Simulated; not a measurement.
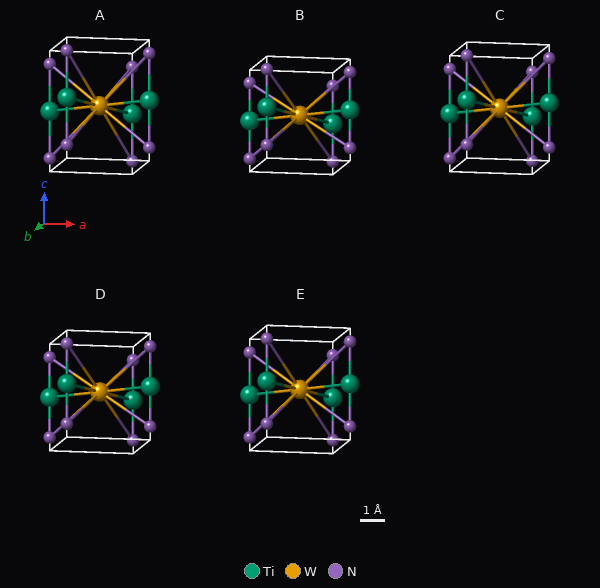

5 geometries from one relaxation of a crystal of TiWN₂ (a generated structure, set up in P4/mmm) (coarse preliminary run), in shuffled order. A ball-and-stick model of the cell of the calculation, seen from a free direction.

Level of theory: DFT PBE, scalar-relativistic, plane waves, PAW. (plane-wave cutoff 420 eV; k-point mesh 6 × 6 × 4; occupations gaussian; smearing width 0.1 eV; collinear spin; cell and atoms relaxed; force threshold 0.04 eV/Å; at most 70 steps)

> Order the frames from highest to lowest energy.

B, D, E, C, A. They are steps 0, 1, 2, 3, 10, at +848 meV per atom, +384 meV per atom, +137 meV per atom, +45.5 meV per atom relative to the last. Over 8 accepted moves (10 points after the start) the energy falls by 848 meV per atom. Largest force component: 3.6 eV/Å at the start, 0.0066 eV/Å at the end. Pressure: 45.91 GPa at the start and −0.07 GPa at the end. The SCF was repeated twice at an unchanged geometry on a basis and grid sized afresh for the cell, which shifted the energy by 24.7 meV per atom at most. The largest moves relative to the cell, 0.093 Å, are those of N atoms. W and Ti stay in place. Cell: a = b 3.642 → 3.611 Å (−0.9 %), c 4.428 → 5.259 Å (+18.8 %). Volume +16.8 %. Near-neighbour distances that change, for instance: N–Ti 1.649 → 2.051 Å, N–W 3.058 → 3.275 Å, N–N 1.130 → 1.156 Å, Ti–W 2.576 → 2.554 Å. The space group stays P4/mmm (No. 123). The program noted that the starting moments weren't kept. The run may lie on a higher electronic state than the lowest, so the end point isn't shown to be the ground-state structure.

Timing: the PBE cell relaxation behind this (4 atoms in its input) took 77 s (wall time) on one thread of Arm Neoverse V2, with a peak memory of 0.4 GiB. Launch command: `dft run input.yaml --threads 1 --pin off --max-ram 2560MiB --backend cpu --events-out ev --progress --plain --runs-dir out`. The host was shared with other jobs. The program was a development build.
